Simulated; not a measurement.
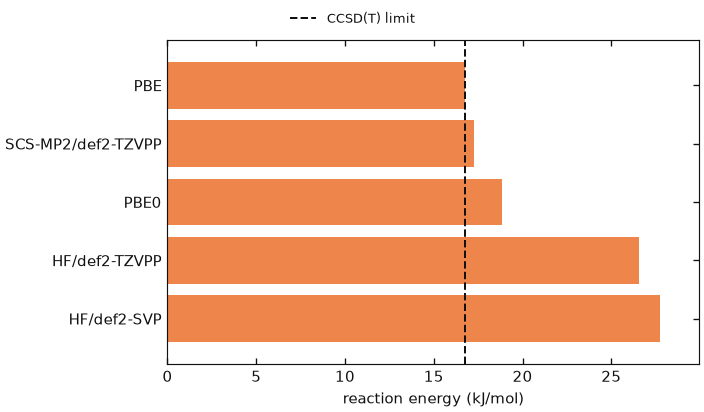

Electronic reaction energy of CH₃Cl₂ISi (C[Si](Cl)(Cl)I) + SiH₂ICl (Cl[SiH2]I) → SiI₂Cl₂ (Cl[Si](Cl)(I)I) + CH₅ClSi (C[SiH2]Cl) (SMILES in brackets) at several levels (functionals in def2-TZVPP unless a basis is named), isolated molecules at PBE0-D4 triple-zeta geometries, minima by their frequencies, no zero-point or thermal terms. The line is frozen-core CCSD(T) at the basis limit (MP2 extrapolated from triple and quadruple zeta, plus CCSD(T) less MP2 in a smaller set). The distance of SCS-MP2/def2-TZVPP and HF/def2-SVP to the limit includes basis error. Core potentials past Kr.

### What do zero-point energy and temperature add?

Zero-point change −0.9 kJ/mol; at 298.15 K and 1 bar the CCSD(T) limit plus thermal terms gives an enthalpy of reaction of 16.5 and a free energy of 18.3 kJ/mol (harmonic PBE0-D4 modes, ideal gas).

### What range do the values span, the line included?

From 16.8 kJ/mol (CCSD(T) limit) to 27.7 kJ/mol (HF/def2-SVP).

Caveats: outer-core shells are correlated without core-valence functions, which makes the correlated values less sure; spin-orbit coupling is left out, and with I it can shift these values.
